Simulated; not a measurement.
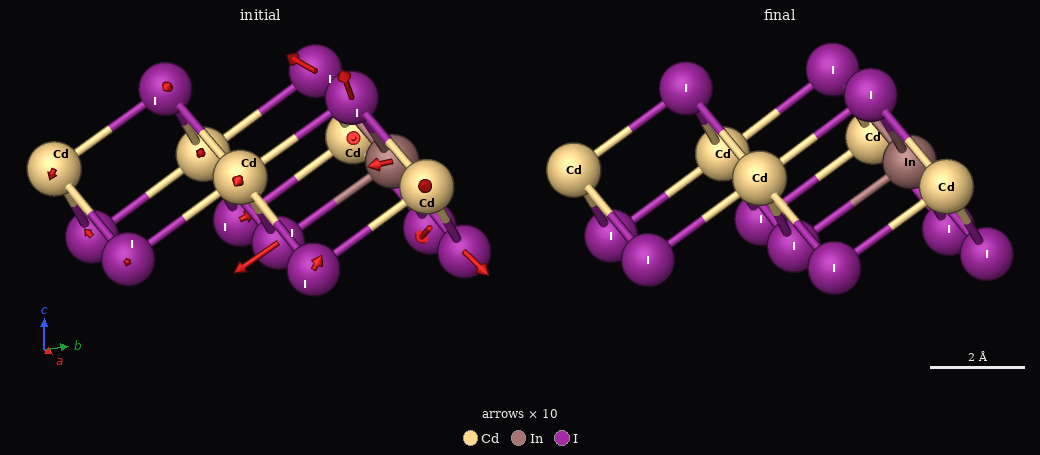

The structure of a slab of composition Cd$_{15}$InI$_{32}$ before (left) and after (right) a relaxation, at one scale. The red arrows give the displacements, magnified 10 times.

Style: ball-and-stick. Shown: the atoms within 5.8 Å of the atom that moves most (axes of the cell of the calculation, outlined in the plane, without the vacuum), slightly off an axis.

Method: DFT, PBEsol, PAW, plane waves. Settings: plane-wave cutoff 420 eV; k-point mesh 1 × 1 × 1; collinear spin; atoms relaxed in a fixed cell; force threshold 0.03 eV/Å; at most 80 steps.

Question: What changed between the two?

Answer: The largest move relative to the layer's centre is that of an I atom, 0.12 Å at 57° to the normal (−c side). Largest moves by element: I 0.12 Å, In 0.06 Å, Cd 0.06 Å. The cell doesn't change. Among the contacts that change: I–In 2.960 → 3.069 Å, I–In 2.989 → 3.069 Å, Cd–I 2.928 → 2.973 Å, Cd–I 3.011 → 2.969 Å. Bond angles that change, for instance: Cd–I–In 92.0° → 89.0°. The energy falls by 0.188 eV per cell of the calculation in 2 accepted moves (3 points after the start). Largest force component: 0.38 eV/Å at the start, 0.018 eV/Å at the end. 1 step only repeated the SCF at the same geometry.

The run behind this (48 atoms in its input, 2 SCF iterations) took 12 s of wall time on one NVIDIA H100 GPU, with 11 threads of AMD EPYC 7R13. The command was `dft run in.yaml --threads 11 --pin off --max-ram 112100MiB --runs-dir r --events-out ev --progress --plain --backend cuda --devices 0, --max-vram 75GiB`. The host was shared with other jobs. The program was a development build.
